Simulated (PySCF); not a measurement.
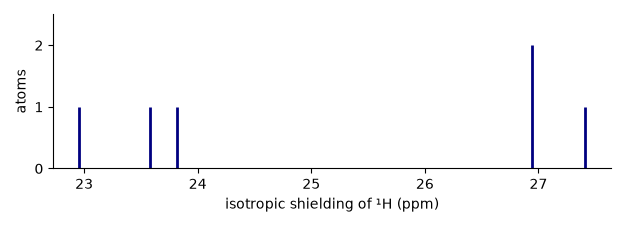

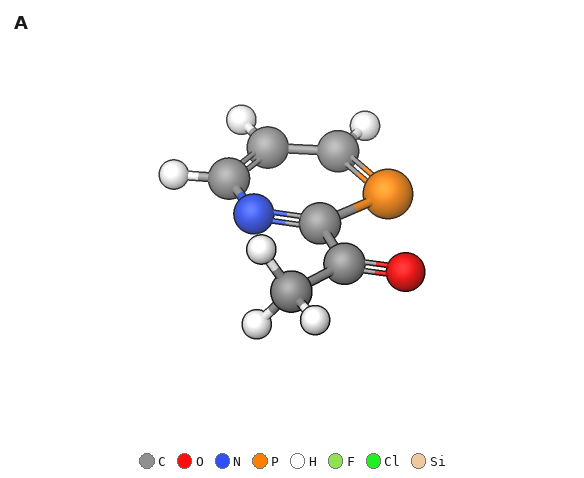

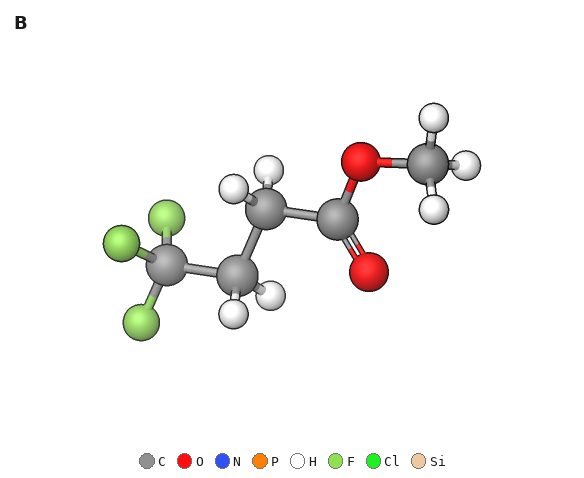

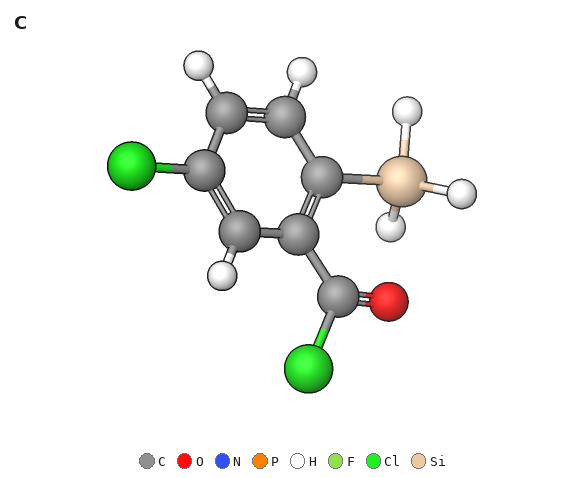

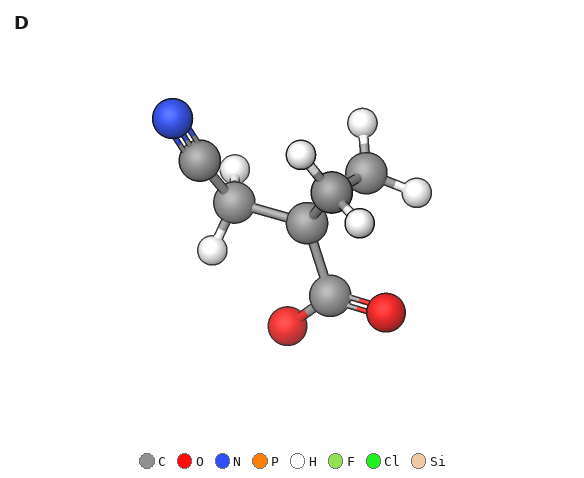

The sticks are computed shieldings of one of the molecules, for one fixed geometry (GFN2-xTB) with near-equal lines merged to their mean. Low shielding means a high chemical shift. Method: GIAO PBE0/pcSseg-1 NMR shielding, non-relativistic, gas phase (PySCF 2.14.0).

Match the spectrum to a structure.

C, `O=C(Cl)c1cc(Cl)ccc1[SiH3]`. Its 6 H atoms give lines at 22.95, 23.58, 23.81, 26.95 (2 atoms), 27.41 ppm.

The geometry is semi-empirical. Around P, Si such bond lengths and angles can be off by a tenth of an ångström or more and by several degrees, and values that hang on the shape move with them.

Cost: 4 timed runs behind this (PBE0/pcSseg-1 NMR shielding; inputs of 15 to 17 atoms) needed 24 s to 1.8 min of wall time each, on one thread (processor not recorded).
